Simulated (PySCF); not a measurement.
# Geometry relaxation of C2H2F4 (charge +1) (part 1 of 2)

C2H2F4, charge +1, multiplicity 2, computed with HF/3-21G, UHF (PySCF 2.14.0).

The atoms were displaced at random from an optimised geometry. The geometry is that of the parent species in another charge or spin state. Figures and captions count atoms from 1; the log counts them from 0 in places.

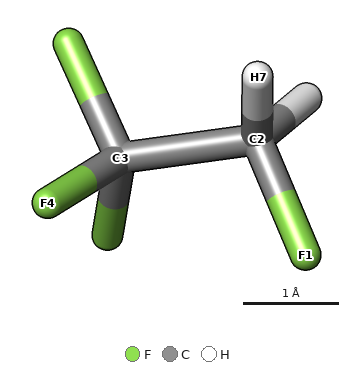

Fig. 1: The input geometry (stick view, seen at a tilt; atoms are numbered from 1 in the order of the input). Bond lengths as drawn: C–C 1.50 Å, C–F 1.31 to 1.37 Å and C–H 1.06 to 1.11 Å.

## The input (run.py)
```python
import numpy
from pyscf import gto, scf, symm
from pyscf.hessian import thermo
from pyscf.geomopt.geometric_solver import kernel as optimise

mol = gto.M(
    atom='''
F     -0.411450    -2.801245     1.765133
C     -0.435111    -1.383727    -0.391366
C      0.421936     1.234464     0.272978
F      2.706976     1.380904     1.205545
F      0.423011     2.707681    -1.854451
F     -1.193328     2.401628     1.924490
H      0.992718    -2.175303    -1.716325
H     -2.252843    -1.290549    -1.215283
''',
    max_memory=1860,
    verbose=3,
    charge=1,
    unit='bohr',
    basis='3-21g',
    spin=1,
)

hf = scf.UHF(mol)
hf.conv_tol = 1e-10
hf = hf.newton()
converged, mol_eq = optimise(hf, maxsteps=80)
print('converged:', converged)
print(mol_eq.tostring())

hf.reset(mol_eq)
mol = mol_eq
hf.kernel()
e_final = hf.e_tot
print('Final energy', e_final)
hess = hf.Hessian().kernel()
modes = thermo.harmonic_analysis(mol, hess)
print('frequencies (1/cm)', numpy.round(modes['freq_wavenumber'], 1))
symm.geom.TOLERANCE = 1e-3  # for the symmetry number
th = thermo.thermo(hf, modes['freq_au'], 298.15, 101325)
thermo.dump_thermo(mol, th)
```

Hardware: 1 thread of Arm Neoverse V1, 24 GiB of memory available, shared host.

Launched with:
```bash
OMP_NUM_THREADS=1 python run.py
```

## Log
```
#|     Arguments passed to driver run_optimizer():      |#
customengine              <pyscf.geomopt.geometric_solver.PySCFEngine object>
maxiter                   80
----------------------------------------------------------
Custom engine selected.
Bonds will be generated from interatomic distances less than 1.20 times sum of covalent radii
24 internal coordinates being used (instead of 24 Cartesians)
Internal coordinate system (atoms numbered from 1):
Distance 1-2
Distance 2-3
Distance 2-7
Distance 2-8
Distance 3-4
Distance 3-5
Distance 3-6
Angle 1-2-3
Angle 1-2-7
Angle 1-2-8
Angle 3-2-7
Angle 3-2-8
Angle 7-2-8
Angle 2-3-4
Angle 2-3-5
Angle 2-3-6
Angle 4-3-5
Angle 4-3-6
Angle 5-3-6
Dihedral 1-2-3-4
Dihedral 1-2-3-5
Dihedral 1-2-3-6
Dihedral 7-2-3-4
Dihedral 7-2-3-5
Dihedral 7-2-3-6
Dihedral 8-2-3-4
Dihedral 8-2-3-5
Dihedral 8-2-3-6
Translation-X 1-8
Translation-Y 1-8
Translation-Z 1-8
Rotation-A 1-8
Rotation-B 1-8
Rotation-C 1-8
<class 'geometric.internal.Distance'> : 7
<class 'geometric.internal.Angle'> : 12
<class 'geometric.internal.Dihedral'> : 9
<class 'geometric.internal.TranslationX'> : 1
<class 'geometric.internal.TranslationY'> : 1
<class 'geometric.internal.TranslationZ'> : 1
<class 'geometric.internal.RotationA'> : 1
<class 'geometric.internal.RotationB'> : 1
<class 'geometric.internal.RotationC'> : 1
> ===== Optimization Info: ====
> Job type: Energy minimization
> Maximum number of optimization cycles: 80
> Initial / maximum trust radius (Angstrom): 0.100 / 0.300
> Convergence Criteria:
> Will converge when all 5 criteria are reached:
>  |Delta-E| < 1.00e-06
>  RMS-Grad  < 3.00e-04
>  Max-Grad  < 4.50e-04
>  RMS-Disp  < 1.20e-03
>  Max-Disp  < 1.80e-03
> === End Optimization Info ===

Geometry optimization cycle 1
Cartesian coordinates (Angstrom)
 Atom        New coordinates             dX        dY        dZ
   F  -0.217730  -1.482355   0.934068    0.000000  0.000000  0.000000
   C  -0.230251  -0.732237  -0.207102    0.000000  0.000000  0.000000
   C   0.223279   0.653250   0.144454    0.000000  0.000000  0.000000
   F   1.432470   0.730743   0.637947   -0.000000  0.000000  0.000000
   F   0.223848   1.432843  -0.981333    0.000000  0.000000  0.000000
   F  -0.631482   1.270887   1.018396    0.000000  0.000000  0.000000
   H   0.525324  -1.151121  -0.908240    0.000000  0.000000  0.000000
   H  -1.192153  -0.682929  -0.643100    0.000000  0.000000  0.000000

WARN: HOMO -0.374127915761279 >= LUMO -0.374127915761279

converged SCF energy = -471.597236743522  <S^2> = 0.75701601  2S+1 = 2.0070037
--------------- SecondOrderUHF_Scanner gradients ---------------
         x                y                z
0 F     0.0010811018     0.0560120753    -0.0626751806
1 C    -0.0202577235    -0.0721518981     0.0752934780
2 C     0.0147814824    -0.0936788335     0.0033481634
3 F    -0.0218009317     0.0192278934    -0.0143044160
4 F     0.0093410984     0.0348982012    -0.0096769464
5 F    -0.0093345059     0.0288385821     0.0134812071
6 H     0.0067201959     0.0109549014    -0.0094722206
7 H     0.0194692825     0.0158990782     0.0040059151
----------------------------------------------
cycle 1: E = -471.597236744  dE = -471.597  norm(grad) = 0.178351
Step    0 : Gradient = 6.306e-02/1.062e-01 (rms/max) Energy = -471.5972367435
Hessian Eigenvalues: 2.30000e-02 5.00000e-02 5.00000e-02 ... 5.10987e-01 5.18143e-01 6.49363e-01

Geometry optimization cycle 2
Cartesian coordinates (Angstrom)
 Atom        New coordinates             dX        dY        dZ
   F  -0.212513  -1.525910   0.929049    0.005217 -0.043554 -0.005019
   C  -0.220298  -0.644849  -0.223283    0.009953  0.087388 -0.016181
   C   0.248948   0.754052   0.149939    0.025669  0.100802  0.005485
   F   1.467419   0.694078   0.675154    0.034949 -0.036665  0.037207
   F   0.199763   1.395448  -1.026182   -0.024085 -0.037395 -0.044848
   F  -0.642999   1.242750   1.024231   -0.011517 -0.028137  0.005834
   H   0.503730  -1.153266  -0.880559   -0.021594 -0.002145  0.027681
   H  -1.210746  -0.723222  -0.653259   -0.018593 -0.040293 -0.010159
converged SCF energy = -471.621008373274  <S^2> = 0.75475996  2S+1 = 2.0047543
--------------- SecondOrderUHF_Scanner gradients ---------------
         x                y                z
0 F     0.0005122870     0.0305647644    -0.0453805325
1 C    -0.0115023867    -0.0238057205     0.0679853132
2 C     0.0218746302     0.0133132753    -0.0024492133
3 F     0.0008188512    -0.0077558018     0.0022990130
4 F    -0.0061910777    -0.0017273504    -0.0110870197
5 F    -0.0103300406    -0.0078730755     0.0026872567
6 H     0.0041759829    -0.0010187742    -0.0069710332
7 H     0.0006417538    -0.0016973172    -0.0070837841
----------------------------------------------
cycle 2: E = -471.621008373  dE = -0.0237716  norm(grad) = 0.0974855
Step    1 : Displace = 6.423e-02/1.042e-01 (rms/max) Trust = 1.000e-01 (=) Grad = 3.447e-02/7.295e-02 (rms/max) E (change) = -471.6210083733 (-2.377e-02) Quality = 1.047
Hessian Eigenvalues: 2.29952e-02 5.00000e-02 5.00000e-02 ... 5.10833e-01 5.23314e-01 6.58892e-01

Geometry optimization cycle 3
Cartesian coordinates (Angstrom)
 Atom        New coordinates             dX        dY        dZ
   F  -0.212284  -1.572595   0.954486    0.000229 -0.046685  0.025438
   C  -0.212016  -0.643693  -0.265018    0.008282  0.001156 -0.041735
   C   0.230491   0.766312   0.150171   -0.018457  0.012260  0.000232
   F   1.454437   0.717815   0.673955   -0.012983  0.023737 -0.001199
   F   0.217452   1.420519  -0.999050    0.017689  0.025071  0.027131
   F  -0.619975   1.288213   1.024699    0.023024  0.045463  0.000468
   H   0.495055  -1.184363  -0.888205   -0.008674 -0.031097 -0.007646
   H  -1.219856  -0.753126  -0.655948   -0.009109 -0.029904 -0.002688
converged SCF energy = -471.630496423644  <S^2> = 0.75408159  2S+1 = 2.0040774
--------------- SecondOrderUHF_Scanner gradients ---------------
         x                y                z
0 F     0.0010836079     0.0188733584    -0.0332172860
1 C     0.0013368454    -0.0180061639     0.0463740998
2 C    -0.0007935178     0.0161631640    -0.0109269579
3 F     0.0009934770    -0.0006775257     0.0013096406
4 F    -0.0003827155    -0.0073081345     0.0085213615
5 F     0.0020869828    -0.0014017575    -0.0004787348
6 H    -0.0023101546    -0.0042075662    -0.0033585151
7 H    -0.0020145253    -0.0034353747    -0.0082236081
----------------------------------------------
cycle 3: E = -471.630496424  dE = -0.00948805  norm(grad) = 0.0676188
Step    2 : Displace = 3.908e-02/5.318e-02 (rms/max) Trust = 1.414e-01 (+) Grad = 2.391e-02/4.977e-02 (rms/max) E (change) = -471.6304964236 (-9.488e-03) Quality = 1.450
Hessian Eigenvalues: 2.29603e-02 4.80100e-02 5.00000e-02 ... 5.11890e-01 5.87923e-01 6.55542e-01

Geometry optimization cycle 4
Cartesian coordinates (Angstrom)
 Atom        New coordinates             dX        dY        dZ
   F  -0.223315  -1.576859   1.049603   -0.011031 -0.004264  0.095116
   C  -0.196095  -0.628697  -0.342994    0.015921  0.014996 -0.077975
   C   0.218636   0.764725   0.136186   -0.011855 -0.001587 -0.013985
   F   1.443786   0.694362   0.667691   -0.010651 -0.023453 -0.006264
   F   0.231981   1.461865  -0.988626    0.014529  0.041346  0.010424
   F  -0.623504   1.262297   1.013551   -0.003529 -0.025916 -0.011148
   H   0.513662  -1.183343  -0.910970    0.018607  0.001020 -0.022765
   H  -1.231846  -0.755268  -0.629351   -0.011991 -0.002142  0.026597
converged SCF energy = -471.639648840195  <S^2> = 0.75387859  2S+1 = 2.0038748
--------------- SecondOrderUHF_Scanner gradients ---------------
         x                y                z
0 F    -0.0009604582     0.0070402921    -0.0135852848
1 C     0.0155299233    -0.0161335989     0.0147032757
2 C    -0.0190407050     0.0159063237    -0.0056757587
3 F     0.0035405600    -0.0003638222     0.0016482355
4 F     0.0015661108    -0.0068205432     0.0101654511
5 F     0.0105803663    -0.0024691194    -0.0060848853
6 H    -0.0086811177     0.0037114799     0.0018510739
7 H    -0.0025346795    -0.0008710120    -0.0030221074
----------------------------------------------
cycle 4: E = -471.63964884  dE = -0.00915242  norm(grad) = 0.045079
Step    3 : Displace = 5.163e-02/9.415e-02 (rms/max) Trust = 2.000e-01 (+) Grad = 1.594e-02/2.679e-02 (rms/max) E (change) = -471.6396488402 (-9.152e-03) Quality = 1.318
Hessian Eigenvalues: 2.28852e-02 3.52747e-02 5.00000e-02 ... 5.17545e-01 5.78170e-01 6.55454e-01

Geometry optimization cycle 5
Cartesian coordinates (Angstrom)
 Atom        New coordinates             dX        dY        dZ
   F  -0.217430  -1.559363   1.116789    0.005885  0.017496  0.067187
   C  -0.200594  -0.611515  -0.397714   -0.004499  0.017182 -0.054720
   C   0.223761   0.755203   0.125840    0.005125 -0.009522 -0.010346
   F   1.442799   0.675351   0.666542   -0.000986 -0.019011 -0.001149
   F   0.242819   1.497259  -0.983045    0.010838  0.035394  0.005581
   F  -0.641581   1.228716   1.006361   -0.018077 -0.033580 -0.007190
   H   0.529141  -1.195092  -0.926551    0.015479 -0.011749 -0.015580
   H  -1.245611  -0.751478  -0.613134   -0.013765  0.003790  0.016217
converged SCF energy = -471.642810952951  <S^2> = 0.75365276  2S+1 = 2.0036494
--------------- SecondOrderUHF_Scanner gradients ---------------
         x                y                z
0 F    -0.0013716229     0.0035018585    -0.0056999198
1 C     0.0050133002    -0.0067752961     0.0029148236
2 C    -0.0122254079     0.0021485328    -0.0016330594
3 F     0.0060578851     0.0003406415     0.0024063122
4 F     0.0007847406    -0.0006390538     0.0023410542
5 F     0.0035592737     0.0009296906    -0.0016232699
6 H    -0.0013003289     0.0006874136    -0.0002552044
7 H    -0.0005178398    -0.0001937870     0.0015492635
----------------------------------------------
cycle 5: E = -471.642810953  dE = -0.00316211  norm(grad) = 0.0187916
Step    4 : Displace = 3.990e-02/6.808e-02 (rms/max) Trust = 2.828e-01 (+) Grad = 6.644e-03/1.252e-02 (rms/max) E (change) = -471.6428109530 (-3.162e-03) Quality = 1.280
Hessian Eigenvalues: 2.27447e-02 2.98599e-02 5.00000e-02 ... 5.12795e-01 5.54362e-01 6.63536e-01

Geometry optimization cycle 6
Cartesian coordinates (Angstrom)
 Atom        New coordinates             dX        dY        dZ
   F  -0.198506  -1.552946   1.154493    0.018924  0.006417  0.037704
   C  -0.207853  -0.597841  -0.420185   -0.007259  0.013674 -0.022472
   C   0.228365   0.752404   0.119744    0.004604 -0.002799 -0.006096
   F   1.436422   0.659540   0.665607   -0.006377 -0.015812 -0.000935
   F   0.251474   1.510297  -0.982017    0.008656  0.013038  0.001027
   F  -0.651349   1.207071   1.000981   -0.009768 -0.021645 -0.005380
   H   0.528484  -1.194158  -0.926146   -0.000657  0.000934  0.000405
   H  -1.253733  -0.745285  -0.617386   -0.008122  0.006193 -0.004253
converged SCF energy = -471.643433422681  <S^2> = 0.75346972  2S+1 = 2.0034667
--------------- SecondOrderUHF_Scanner gradients ---------------
         x                y                z
0 F    -0.0005004178     0.0015770990    -0.0019335661
1 C     0.0006356041    -0.0013562233    -0.0000978517
2 C    -0.0027042537    -0.0004005169     0.0000280228
3 F     0.0011820277    -0.0002592355     0.0005782543
4 F     0.0002723717     0.0001748514    -0.0001507393
5 F     0.0008364693    -0.0005142574    -0.0005278407
6 H     0.0000271505     0.0008053434     0.0006163041
7 H     0.0002510483    -0.0000270607     0.0014874166
----------------------------------------------
cycle 6: E = -471.643433423  dE = -0.00062247  norm(grad) = 0.00476212
Step    5 : Displace = 2.203e-02/4.196e-02 (rms/max) Trust = 3.000e-01 (+) Grad = 1.684e-03/2.734e-03 (rms/max) E (change) = -471.6434334227 (-6.225e-04) Quality = 1.177
Hessian Eigenvalues: 2.27550e-02 2.88042e-02 5.00000e-02 ... 5.07687e-01 5.62369e-01 6.57622e-01

Geometry optimization cycle 7
Cartesian coordinates (Angstrom)
 Atom        New coordinates             dX        dY        dZ
   F  -0.192328  -1.560503   1.164366    0.006178 -0.007557  0.009873
   C  -0.209921  -0.595054  -0.423765   -0.002068  0.002787 -0.003580
   C   0.230335   0.753395   0.120349    0.001969  0.000991  0.000605
   F   1.436165   0.660446   0.666235   -0.000257  0.000906  0.000628
   F   0.252544   1.512046  -0.981519    0.001069  0.001749  0.000499
   F  -0.653278   1.208426   1.000063   -0.001929  0.001355 -0.000918
   H   0.525449  -1.197062  -0.927064   -0.003034 -0.002903 -0.000918
   H  -1.255662  -0.742613  -0.623576   -0.001929  0.002673 -0.006190
converged SCF energy = -471.643502826597  <S^2> = 0.75341807  2S+1 = 2.0034152
--------------- SecondOrderUHF_Scanner gradients ---------------
         x                y                z
0 F    -0.0000765018     0.0006719159    -0.0006465760
1 C    -0.0006090472    -0.0001857713     0.0000012635
2 C     0.0005044381    -0.0007719686    -0.0000648815
3 F     0.0002014310    -0.0001406366     0.0000315924
4 F     0.0000167752     0.0003818812    -0.0001964910
5 F    -0.0005738981     0.0001071685     0.0002246980
6 H     0.0004175689     0.0000578943     0.0000956495
7 H     0.0001192340    -0.0001204834     0.0005547452
----------------------------------------------
cycle 7: E = -471.643502827  dE = -6.94039e-05  norm(grad) = 0.00181554
Step    6 : Displace = 6.147e-03/1.385e-02 (rms/max) Trust = 3.000e-01 (=) Grad = 6.419e-04/9.356e-04 (rms/max) E (change) = -471.6435028266 (-6.940e-05) Quality = 1.250
Hessian Eigenvalues: 2.28811e-02 2.83115e-02 5.00000e-02 ... 5.30171e-01 5.66150e-01 6.52863e-01

Geometry optimization cycle 8
Cartesian coordinates (Angstrom)
 Atom        New coordinates             dX        dY        dZ
   F  -0.191564  -1.567230   1.167366    0.000764 -0.006727  0.003000
   C  -0.209716  -0.593984  -0.424098    0.000205  0.001070 -0.000333
   C   0.230676   0.754541   0.121168    0.000342  0.001147  0.000820
   F   1.436155   0.663245   0.666617   -0.000010  0.002799  0.000382
   F   0.251726   1.510475  -0.982477   -0.000818 -0.001571 -0.000959
   F  -0.652465   1.210141   1.000462    0.000813  0.001715  0.000399
   H   0.523863  -1.198075  -0.927073   -0.001587 -0.001014 -0.000009
   H  -1.255372  -0.740032  -0.626876    0.000290  0.002580 -0.003300
converged SCF energy = -471.64351595782  <S^2> = 0.75339811  2S+1 = 2.0033952
--------------- SecondOrderUHF_Scanner gradients ---------------
         x                y                z
0 F     0.0000650210     0.0001721828    -0.0000908651
1 C    -0.0002473030    -0.0000920096     0.0000210634
2 C     0.0006216574    -0.0000000127    -0.0001590551
3 F    -0.0002601816    -0.0000878801    -0.0000490258
4 F     0.0000159321     0.0000785119     0.0000282995
5 F    -0.0002864881     0.0000074112     0.0001716586
6 H     0.0000746678    -0.0000315473    -0.0000014041
7 H     0.0000166946    -0.0000466562     0.0000793284
----------------------------------------------
cycle 8: E = -471.643515958  dE = -1.31312e-05  norm(grad) = 0.000857854
Step    7 : Displace = 3.447e-03/7.369e-03 (rms/max) Trust = 3.000e-01 (=) Grad = 3.033e-04/6.417e-04 (rms/max) E (change) = -471.6435159578 (-1.313e-05) Quality = 1.215
Hessian Eigenvalues: 2.20956e-02 2.88124e-02 5.00000e-02 ... 5.21774e-01 5.58841e-01 6.64327e-01
```

The PySCF run behind this (8 atoms in its input) took 29 s of wall time on one thread of Arm Neoverse V1. The machine was shared with other jobs.
